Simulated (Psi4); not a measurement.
# Excited-state calculation of CH₄FSi (part 1 of 2)

CH₄FSi, multiplicity 2, SMILES FC[SiH2], computed with CIS/aug-pcseg-1, UHF, ZORA (Psi4 1.11).

The geometry comes from this level: GFN2-xTB.

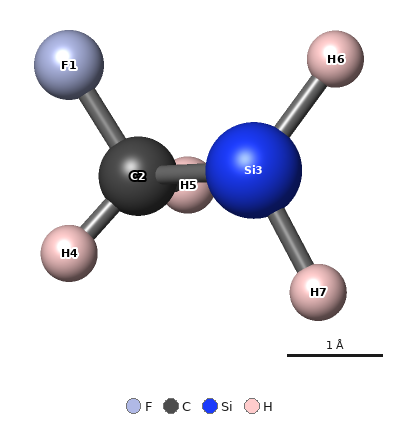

Fig. 1: The structure (ball-and-stick view, seen at a tilt; atoms are numbered from 1 in the order of the input). Bond lengths as drawn: C–F 1.38 Å, C–H 1.09 to 1.10 Å, C–Si 1.91 Å and H–Si 1.45 to 1.46 Å.

## Input file (input.inp)
```python
memory 1.6 GB

molecule mol {
  0 2
  F     -1.836860    -0.025350     0.073010
  C     -0.586200    -0.230660    -0.476650
  Si     0.775350     0.009120     0.848120
  H     -0.597080    -1.238190    -0.902400
  H     -0.496440     0.488720    -1.298130
  H      0.669960     1.311040     1.488860
  H      2.071270    -0.314670     0.267190
  symmetry c1
}

set globals {
  basis aug-pcseg-1
  reference uhf
  scf_type df
  save_jk true
  relativistic zora
}

from psi4.driver.procrouting.response.scf_response import tdscf_excitations
e, wfn = energy('scf', return_wfn=True)
states = tdscf_excitations(wfn, states=5, tda=True)
print_variables()
```

Launched with:
```bash
psi4 input.inp input.out -n 1
```

## Log
```
Psi4 1.11 release

Relativistic analytic gradients are not implemented yet, re-routing to finite differences.

   => Loading Basis Set <=

    Name: AUG-PCSEG-1
    Role: ORBITAL
    Keyword: BASIS

         ---------------------------------------------------------
                                   SCF
                              UHF Reference
                        1 Threads,   1525 MiB Core
         ---------------------------------------------------------

  ==> Geometry <==

    Molecular point group: c1
    Full point group: C1

    Geometry (in Angstrom), charge = 0, multiplicity = 2:

       Center              X                  Y                   Z               Mass
    ------------   -----------------  -----------------  -----------------  -----------------
         F           -1.541981611611     0.018225540499    -0.227706072727    18.998403162730
         C           -0.291321611611    -0.187084459501    -0.777366072727    12.000000000000
         SI           1.070228388389     0.052695540499     0.547403927273    27.976926534650
         H           -0.302201611611    -1.194614459501    -1.203116072727     1.007825032230
         H           -0.201561611611     0.532295540499    -1.598846072727     1.007825032230
         H            0.964838388389     1.354615540499     1.188143927273     1.007825032230
         H            2.366148388389    -0.271094459501    -0.033526072727     1.007825032230

  Running in c1 symmetry.

  Rotational constants: A =      1.07481  B =      0.17178  C =      0.15532 [cm^-1]
  Rotational constants: A =  32222.08193  B =   5149.73689  C =   4656.25651 [MHz]
  Nuclear repulsion =  101.127698508504722

  Charge       = 0
  Multiplicity = 2
  Electrons    = 33
  Nalpha       = 17
  Nbeta        = 16

  ==> Algorithm <==

  SCF Algorithm Type is DF.
  DIIS enabled.
  MOM disabled.
  Fractional occupation disabled.
  Guess Type is SAD.
  Energy threshold   = 1.00e-06
  Density threshold  = 1.00e-06
  Integral threshold = 1.00e-12

  ==> Primary Basis <==

  Basis Set: AUG-PCSEG-1
    Blend: AUG-PCSEG-1
    Number of shells: 49
    Number of basis functions: 109
    Number of Cartesian functions: 115
    Spherical Harmonics?: true
    Max angular momentum: 2

   => Loading Basis Set <=

    Name: (AUG-PCSEG-1 AUX)
    Role: JKFIT
    Keyword: DF_BASIS_SCF

  ==> Integral Setup <==

  DFHelper Memory: AOs need 0.034 GiB; user supplied 1.118 GiB.
  SCF_SUBTYPE=INCORE selected. In-core MEM_DF algorithm will be used.
  Using in-core AOs.

  ==> MemDFJK: Density-Fitted J/K Matrices <==

    J tasked:                   Yes
    K tasked:                   Yes
    wK tasked:                   No
    Memory [MiB]:              1144
    Algorithm:                 Core
    Schwarz Cutoff:           1E-12
    Mask sparsity (%):       0.4545
    Fitting Condition:        1E-10

   => Auxiliary Basis Set <=

  Basis Set: (AUG-PCSEG-1 AUX)
    Blend: DEF2-UNIVERSAL-JKFIT
    Number of shells: 112
    Number of basis functions: 352
    Number of Cartesian functions: 417
    Spherical Harmonics?: true
    Max angular momentum: 4

 OEINTS: Using relativistic (ZORA) kinetic integrals.

        ____  ____  ___  ___
       /_  / / __ \/ _ \/ _ |
        / /_/ /_/ / , _/ __ |
       /___/\____/_/|_/_/ |_|
      ========================

  ==> ZORA Details <==
    Total number of grid points: 1737895
    Total number of batches: 11575
    Using 1 thread(s)

  Minimum eigenvalue in the overlap matrix is 3.5050666880E-04.
  Reciprocal condition number of the overlap matrix is 3.4912350988E-05.
    Using symmetric orthogonalization.

  ==> Pre-Iterations <==

  SCF Guess: Superposition of Atomic Densities via on-the-fly atomic UHF (no occupation information).

   -------------------------
    Irrep   Nso     Nmo
   -------------------------
     A        109     109
   -------------------------
    Total     109     109
   -------------------------

  ==> Iterations <==

                           Total Energy        Delta E     RMS |[F,P]|

   @DF-UHF iter SAD:  -428.77997371771659   -4.28780e+02   0.00000e+00
   @DF-UHF iter   1:  -429.45720715995742   -6.77233e-01   2.67283e-03 ADIIS/DIIS
   @DF-UHF iter   2:  -429.51395355713322   -5.67464e-02   1.22170e-03 ADIIS/DIIS
   @DF-UHF iter   3:  -429.52281144194598   -8.85788e-03   3.80832e-04 ADIIS/DIIS
   @DF-UHF iter   4:  -429.52477308630517   -1.96164e-03   1.16050e-04 ADIIS/DIIS
   @DF-UHF iter   5:  -429.52500889394935   -2.35808e-04   4.73091e-05 DIIS
   @DF-UHF iter   6:  -429.52506250400484   -5.36101e-05   1.77313e-05 DIIS
   @DF-UHF iter   7:  -429.52507244634376   -9.94234e-06   5.17416e-06 DIIS
   @DF-UHF iter   8:  -429.52507322187932   -7.75536e-07   1.44912e-06 DIIS
   @DF-UHF iter   9:  -429.52507327299384   -5.11145e-08   4.84383e-07 DIIS
  Energy and wave function converged.

  ==> Post-Iterations <==

   @Spin Contamination Metric:   4.355994119E-03
   @S^2 Expected:                7.500000000E-01
   @S^2 Observed:                7.543559941E-01
   @S   Expected:                5.000000000E-01
   @S   Observed:                5.000000000E-01

    Orbital Energies [Eh]
    ---------------------

    Alpha Occupied:

       1A    -69.124365     2A    -26.315887     3A    -11.307586
       4A     -6.165477     5A     -4.261241     6A     -4.251435
       7A     -4.251194     8A     -1.601407     9A     -0.951797
      10A     -0.740014    11A     -0.702826    12A     -0.688864
      13A     -0.640462    14A     -0.537234    15A     -0.506672
      16A     -0.460120    17A     -0.331105

    Alpha Virtual:

      18A      0.029934    19A      0.038024    20A      0.039455
      21A      0.045846    22A      0.066175    23A      0.068269
      24A      0.081966    25A      0.094525    26A      0.097909
      27A      0.126150    28A      0.134707    29A      0.135149
      30A      0.148987    31A      0.158075    32A      0.180020
      33A      0.190321    34A      0.193419    35A      0.213386
      36A      0.218501    37A      0.231271    38A      0.243605
      39A      0.254859    40A      0.271452    41A      0.280861
      42A      0.282918    43A      0.306613    44A      0.313872
      45A      0.320277    46A      0.332007    47A      0.336798
      48A      0.344616    49A      0.353646    50A      0.363386
      51A      0.371316    52A      0.381093    53A      0.385632
      54A      0.391234    55A      0.428001    56A      0.453207
      57A      0.463922    58A      0.487830    59A      0.507556
      60A      0.562379    61A      0.576313    62A      0.585937
      63A      0.598655    64A      0.642055    65A      0.685928
      66A      0.816805    67A      0.862317    68A      0.868086
      69A      0.890623    70A      0.903715    71A      0.908167
      72A      0.950964    73A      1.012487    74A      1.041509
      75A      1.052505    76A      1.124620    77A      1.149976
      78A      1.160104    79A      1.209731    80A      1.251995
      81A      1.317048    82A      1.357223    83A      1.565164
      84A      1.743928    85A      1.779398    86A      2.037033
      87A      2.161754    88A      2.195951    89A      2.202285
      90A      2.254868    91A      2.290669    92A      2.336529
      93A      2.343886    94A      2.379021    95A      2.399464
      96A      2.433670    97A      2.666060    98A      2.733023
      99A      2.778419   100A      2.898776   101A      2.958611
     102A      2.997945   103A      3.234717   104A      3.250460
     105A      3.410154   106A      3.453081   107A      3.459917
     108A      3.668533   109A      3.894311

    Beta Occupied:

       1A    -69.117990     2A    -26.316087     3A    -11.307766
       4A     -6.156582     5A     -4.247181     6A     -4.246960
       7A     -4.237600     8A     -1.601774     9A     -0.947663
      10A     -0.712908    11A     -0.700616    12A     -0.686246
      13A     -0.626959    14A     -0.532284    15A     -0.499059
      16A     -0.454440

    Beta Virtual:

      17A      0.024535    18A      0.031351    19A      0.038608
      20A      0.044048    21A      0.056456    22A      0.067481
      23A      0.074570    24A      0.083230    25A      0.097103
      26A      0.106102    27A      0.130014    28A      0.138065
      29A      0.143504    30A      0.168894    31A      0.172534
      32A      0.186582    33A      0.194096    34A      0.206030
      35A      0.217200    36A      0.221804    37A      0.243390
      38A      0.245632    39A      0.257771    40A      0.282671
      41A      0.287765    42A      0.289266    43A      0.311073
      44A      0.321899    45A      0.327905    46A      0.335156
      47A      0.342228    48A      0.346440    49A      0.356157
      50A      0.370098    51A      0.376960    52A      0.389942
      53A      0.396728    54A      0.399232    55A      0.430665
      56A      0.464652    57A      0.470071    58A      0.491580
      59A      0.513081    60A      0.575850    61A      0.588072
      62A      0.592941    63A      0.618220    64A      0.653129
      65A      0.697304    66A      0.819149    67A      0.868623
      68A      0.876509    69A      0.909762    70A      0.911570
      71A      0.918285    72A      0.968824    73A      1.034659
      74A      1.053005    75A      1.066741    76A      1.127690
      77A      1.157842    78A      1.161277    79A      1.214867
      80A      1.256254    81A      1.326093    82A      1.364630
      83A      1.566568    84A      1.744755    85A      1.779874
      86A      2.038214    87A      2.162292    88A      2.196819
      89A      2.205335    90A      2.258701    91A      2.293922
      92A      2.338995    93A      2.346081    94A      2.380226
      95A      2.401068    96A      2.435038    97A      2.667226
      98A      2.734301    99A      2.781438   100A      2.899536
     101A      2.960867   102A      2.999848   103A      3.234662
     104A      3.250399   105A      3.410117   106A      3.453321
     107A      3.460692   108A      3.669250   109A      3.894413

    Final Occupation by Irrep:
              A
    DOCC [    16 ]
    SOCC [     1 ]
    NA   [    17 ]
    NB   [    16 ]

  @DF-UHF Final Energy:  -429.52507327299384

   => Energetics <=

    Nuclear Repulsion Energy =            101.1276985085047215
    One-Electron Energy =                -796.0756704041688181
    Two-Electron Energy =                 265.4228986226702318
    Total Energy =                       -429.5250732729938363

  UHF NO Occupations:
  HONO-2 :   15  A 1.9997339
  HONO-1 :   16  A 1.9983359
  HONO-0 :   17  A 1.0000000
  LUNO+0 :   18  A 0.0016641
  LUNO+1 :   19  A 0.0002661
  LUNO+2 :   20  A 0.0001818
  LUNO+3 :   21  A 0.0000601

Computation Completed

Properties will be evaluated at   0.000000,   0.000000,   0.000000 [a0]

Properties computed using the SCF density matrix

 Multipole Moments:
```

Run time: the Psi4 run behind this (7 atoms in its input) took 46 s of wall time on one thread of Intel Xeon Platinum 8259CL (Skylake/Cascade Lake). The host was shared, so the time is rough.
